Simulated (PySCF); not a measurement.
Run report: C3H9O2P, NMR shielding calculation

- system: C3H9O2P, SMILES CC[P@H](=O)CO
- method: GIAO HSE06/6-31G NMR shielding, non-relativistic, gas phase (PySCF 2.14.0)

The geometry comes from this level: GFN2-xTB. It belongs to a series of runs on one base structure; here: HSE06/6-31G; grid level 4. Figures and captions count atoms from 1; the log counts them from 0 in places.

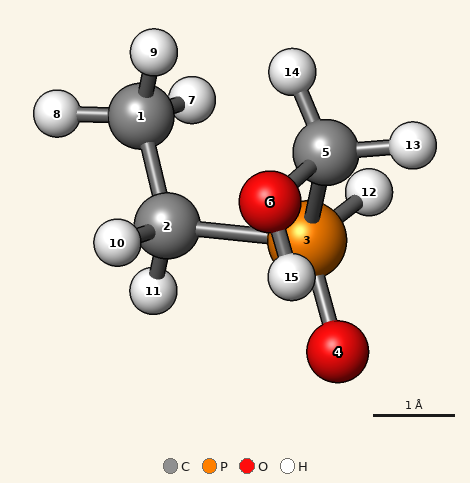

**Figure 1.** The structure as given in the input (ball-and-stick view, seen at a tilt; atoms are numbered from 1 in the order of the input). Bond lengths as drawn: C–C 1.52 Å, C–H 1.09 to 1.10 Å, C–O 1.40 Å, C–P 1.83 to 1.85 Å, H–O 0.97 Å, H–P 1.40 Å and O–P 1.47 Å.

**Input**
```
{"job": {"kind": "nmr", "xc": "HSE06", "basis": "6-31G", "pop": false, "grid": 4}, "charge": 0, "multiplicity": 1}
C      1.910158    -0.513281     0.088540
C      1.020174     0.716269     0.027062
P     -0.618782     0.415419    -0.725025
O     -1.364901     1.642038    -1.028892
C     -1.584363    -0.649218     0.443066
O     -1.919659     0.166357     1.529339
H      2.086942    -0.909084    -0.909532
H      2.870164    -0.259677     0.533296
H      1.450556    -1.293160     0.690747
H      0.822311     1.118415     1.026349
H      1.478141     1.515254    -0.563079
H     -0.369585    -0.403644    -1.829917
H     -2.477998    -1.030411    -0.074330
H     -1.009205    -1.491869     0.826395
H     -2.298367     0.984582     1.174276
```

The first line tells a small driver script what to run in PySCF; the rest is the geometry in Å.

Machine: 1 CPU thread, shared host.

Launched with:
```bash
OMP_NUM_THREADS=1 python <driver script> task.json out
```

**The program's output**
```
coarse grid: 12640 points
cycle   1  E = -610.7288306033  dE =  1.074e+00  |g| = 1.100e+00  |ddm| = 3.582e+00
cycle   2  E = -609.4036465947  dE =  1.325e+00  |g| = 2.632e+00  |ddm| = 6.350e+00
cycle   3  E = -610.9568639593  dE = -1.553e+00  |g| = 3.784e-01  |ddm| = 5.526e+00
cycle   4  E = -610.9865419865  dE = -2.968e-02  |g| = 1.584e-01  |ddm| = 6.788e-01
cycle   5  E = -610.9913193021  dE = -4.777e-03  |g| = 3.328e-02  |ddm| = 1.661e-01
cycle   6  E = -610.9915831516  dE = -2.638e-04  |g| = 9.323e-03  |ddm| = 3.934e-02
cycle   7  E = -610.9916041888  dE = -2.104e-05  |g| = 1.426e-03  |ddm| = 1.547e-02
cycle   8  E = -610.9916047463  dE = -5.575e-07  |g| = 3.417e-04  |ddm| = 3.102e-03
final grid: 312792 points
cycle   9  E = -610.9291287190  dE = -1.745e-05  |g| = 4.952e-03  |ddm| = 1.960e-02
cycle  10  E = -610.9291252984  dE =  3.421e-06  |g| = 6.145e-03  |ddm| = 1.107e-02
cycle  11  E = -610.9291351954  dE = -9.897e-06  |g| = 1.073e-03  |ddm| = 7.193e-03
cycle  12  E = -610.9291354476  dE = -2.523e-07  |g| = 8.870e-05  |ddm| = 1.613e-03
cycle  13  E = -610.9291354450  dE =  2.652e-09  |g| = 3.263e-05  |ddm| = 1.765e-04
cycle  14  E = -610.9291354452  dE = -2.563e-10  |g| = 1.131e-05  |ddm| = 4.879e-05
```

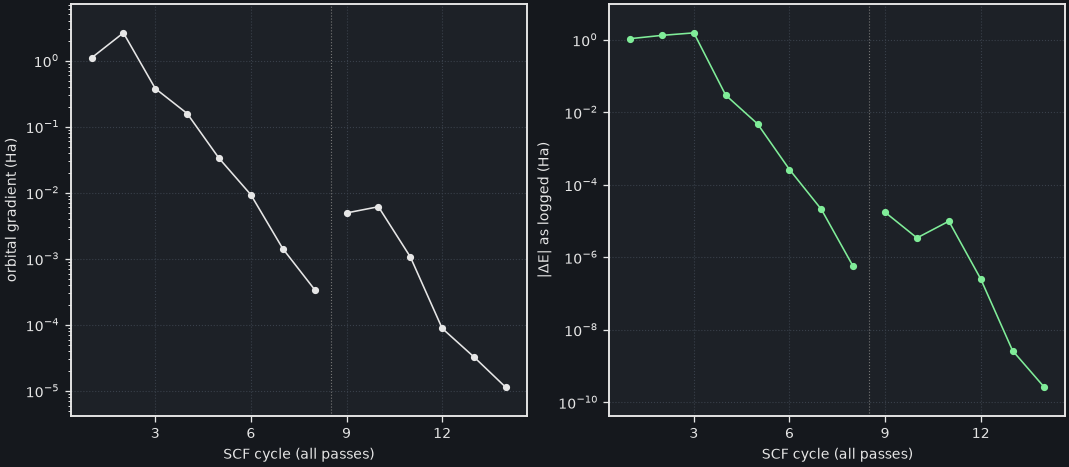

**Figure 2.** Convergence of the self-consistent field: orbital gradient and size of the energy change against the SCF cycle. The dotted line marks the change from a coarse to the final integration grid. The first 8 cycles use a coarse grid, the final grid takes over at cycle 9, and the field converges after 14 cycles in all.

```
converged SCF energy = -610.9291354452

GIAO shielding tensors (ppm)
atom      isotropic    diamagn.    paramagn.     s11        s22        s33       span
  0 C      193.086     246.112     -53.025    187.537    189.247    202.474     14.937
  1 C      179.359     254.325     -74.966    154.980    180.724    202.372     47.392
  2 P      399.205     963.515    -564.310    314.665    328.365    554.586    239.922
  3 O      296.697     390.097     -93.400     96.313    370.437    423.342    327.030
  4 C      143.943     253.160    -109.217    120.762    135.858    175.210     54.448
  5 O      340.393     389.234     -48.841    291.131    348.327    381.722     90.591
  6 H       32.184      29.649       2.535     27.545     30.256     38.750     11.205
  7 H       31.592      29.163       2.429     26.468     28.737     39.571     13.103
  8 H       32.171      29.513       2.658     26.636     31.682     38.195     11.560
  9 H       30.811      30.890      -0.079     26.231     30.298     35.905      9.674
 10 H       31.546      31.239       0.307     26.248     30.312     38.078     11.829
 11 H       26.851      28.910      -2.059     21.880     23.849     34.823     12.942
 12 H       29.366      30.492      -1.127     23.862     28.131     36.103     12.241
 13 H       28.892      30.294      -1.402     25.401     28.645     32.630      7.228
 14 H       31.522      29.592       1.929     21.488     31.166     41.910     20.422
```

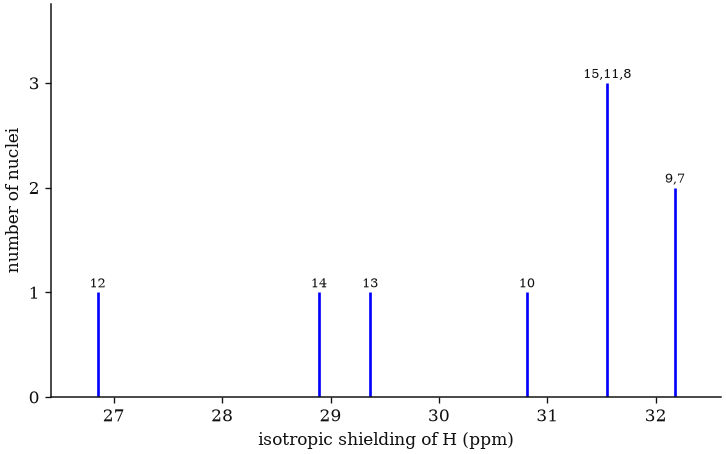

**Figure 3.** Isotropic shieldings of the hydrogen nuclei in this fixed geometry, labelled by atom number; shielding grows to the right, so chemical shift grows to the left. The least shielded is H12 (26.9 ppm), the most shielded H7 (32.2 ppm).

**Summary**

```json
{"quantity": "outcome", "value": "converged"}
{"quantity": "total energy", "value": "−610.929135 hartree"}
{"quantity": "HOMO", "value": "−6.76 eV"}
{"quantity": "LUMO", "value": "0.98 eV"}
{"quantity": "dipole moment", "value": "4.04 D"}
{"quantity": "isotropic shielding, C", "value": "143.9 to 193.1 ppm"}
{"quantity": "isotropic shielding, P", "value": "399.2 ppm"}
{"quantity": "isotropic shielding, O", "value": "296.7 to 340.4 ppm"}
{"quantity": "isotropic shielding, H", "value": "26.9 to 32.2 ppm"}
{"quantity": "wall time", "value": "17 s"}
{"quantity": "peak memory", "value": "0.55 GiB"}
```

**Remarks**

Settings chosen away from the usual ones: HSE06/6-31G; grid level 4.

Hardware used: one thread of AMD EPYC 9R45. The machine was shared with other jobs.
